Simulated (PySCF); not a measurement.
## C4H4F2O3: NMR shielding calculation

The run: NMR shielding calculation of C4H4F2O3. Method and program: GIAO OPBE/pcSseg-1 NMR shielding, non-relativistic, gas phase (PySCF 2.14.0).

The geometry comes from this level: GFN2-xTB. It belongs to a series of runs on one base structure; here: OPBE/pcSseg-1; level_shift 0.2. Figures and captions count atoms from 1; the log counts them from 0 in places.

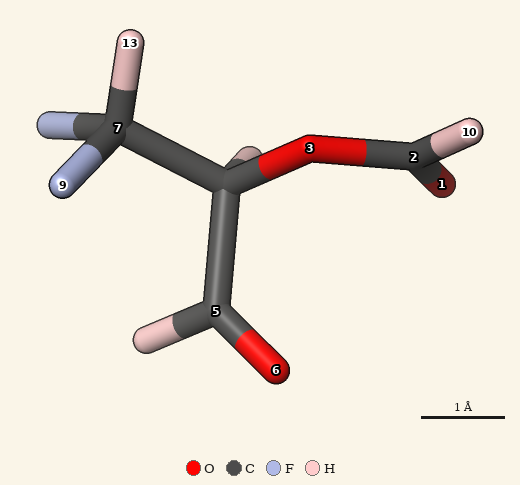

*The structure as given in the input (stick view, seen at a tilt; atoms are numbered from 1 in the order of the input).*

**Input file**
```
{"job": {"kind": "nmr", "xc": "OPBE", "basis": "pcSseg-1", "pop": true, "scf": {"level_shift": 0.2}}, "charge": 0, "multiplicity": 1}
O      2.104478    -0.925585    -1.186980
C      2.140475    -0.235379    -0.217033
O      1.094485     0.366317     0.352935
C     -0.174774     0.051491    -0.197273
C     -0.684712    -1.296362     0.323642
O     -0.041955    -2.029067     1.004186
C     -1.149421     1.187666     0.139735
F     -2.163697     1.199270    -0.752166
F     -1.712249     1.015386     1.351711
H      3.045088     0.039033     0.343703
H     -0.096653    -0.028337    -1.294159
H     -1.712993    -1.513623    -0.012679
H     -0.652460     2.169676     0.126650
```

The first line tells a small driver script what to run in PySCF; the rest is the geometry in Å.

Command:
```bash
OMP_NUM_THREADS=1 python <driver script> task.json out
```

**What the program printed**
```
final grid: 123152 points
cycle   1  E = -579.4293406444  dE =  1.667e+00  |g| = 1.449e+00  |ddm| = 3.207e+00
cycle   2  E = -578.7216308870  dE =  7.077e-01  |g| = 2.508e+00  |ddm| = 2.539e+00
cycle   3  E = -579.7591458660  dE = -1.038e+00  |g| = 6.016e-01  |ddm| = 1.186e+00
cycle   4  E = -579.8270574598  dE = -6.791e-02  |g| = 1.573e-01  |ddm| = 3.935e-01
cycle   5  E = -579.8326880755  dE = -5.631e-03  |g| = 1.932e-02  |ddm| = 1.474e-01
cycle   6  E = -579.8327531504  dE = -6.507e-05  |g| = 1.782e-02  |ddm| = 3.485e-02
cycle   7  E = -579.8328025218  dE = -4.937e-05  |g| = 7.651e-03  |ddm| = 1.062e-02
cycle   8  E = -579.8328122676  dE = -9.746e-06  |g| = 2.701e-03  |ddm| = 4.730e-03
cycle   9  E = -579.8328136417  dE = -1.374e-06  |g| = 5.615e-04  |ddm| = 1.847e-03
cycle  10  E = -579.8328137192  dE = -7.743e-08  |g| = 1.712e-04  |ddm| = 6.528e-04
cycle  11  E = -579.8328137258  dE = -6.642e-09  |g| = 6.722e-05  |ddm| = 1.733e-04
cycle  12  E = -579.8328137266  dE = -8.436e-10  |g| = 3.923e-05  |ddm| = 7.188e-05
cycle  13  E = -579.8328137269  dE = -2.995e-10  |g| = 1.207e-05  |ddm| = 2.815e-05
level shift removed, Fock matrix diagonalised once more
converged SCF energy = -579.8328137269

GIAO shielding tensors (ppm)
atom      isotropic    diamagn.    paramagn.     s11        s22        s33       span
  0 O      -80.792     401.873    -482.665   -328.671   -211.296    297.591    626.262
  1 C       33.896     247.896    -214.000    -63.892     77.278     88.302    152.194
  2 O      121.669     399.499    -277.830    -42.805    194.346    213.466    256.271
  3 C      106.300     254.788    -148.488     90.935    103.783    124.182     33.247
  4 C        0.970     248.738    -247.768    -85.330     -7.325     95.565    180.894
  5 O     -322.406     398.009    -720.415   -936.032   -425.896    394.711   1330.743
  6 C       65.709     239.804    -174.095     46.341     70.241     80.546     34.204
  7 F      296.169     470.638    -174.469    192.695    307.494    388.318    195.624
  8 F      298.978     471.649    -172.672    210.142    317.584    369.207    159.065
  9 H       23.352      26.487      -3.136     19.389     23.083     27.582      8.193
 10 H       25.886      32.888      -7.002     21.416     26.714     29.528      8.113
 11 H       21.526      28.102      -6.577     19.099     20.856     24.623      5.524
 12 H       25.014      28.074      -3.060     23.051     24.473     27.520      4.469
```

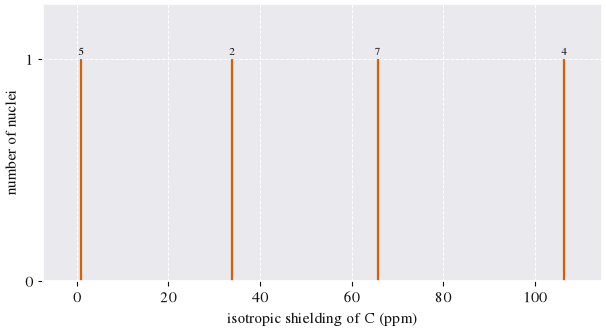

*Isotropic shieldings of the carbon nuclei in this fixed geometry, labelled by atom number; shielding grows to the right, so chemical shift grows to the left.*

The least shielded is C5 (1.0 ppm), the most shielded C4 (106.3 ppm).

**Summary**

| quantity | value |
| --- | --- |
| outcome | converged |
| total energy | −579.832814 hartree |
| HOMO | −6.48 eV |
| LUMO | −2.39 eV |
| dipole moment | 2.33 D |
| isotropic shielding, O | −322.4 to 121.7 ppm |
| isotropic shielding, C | 1.0 to 106.3 ppm |
| isotropic shielding, F | 296.2 to 299.0 ppm |
| isotropic shielding, H | 21.5 to 25.9 ppm |
| hardware | 1 CPU thread, shared host |
| wall time | 31 s |
| peak memory | 0.75 GiB |

**Notes**

Settings chosen away from the usual ones: OPBE/pcSseg-1; level_shift 0.2.

Hardware: one thread of Arm Neoverse V2. The machine was shared with other jobs.
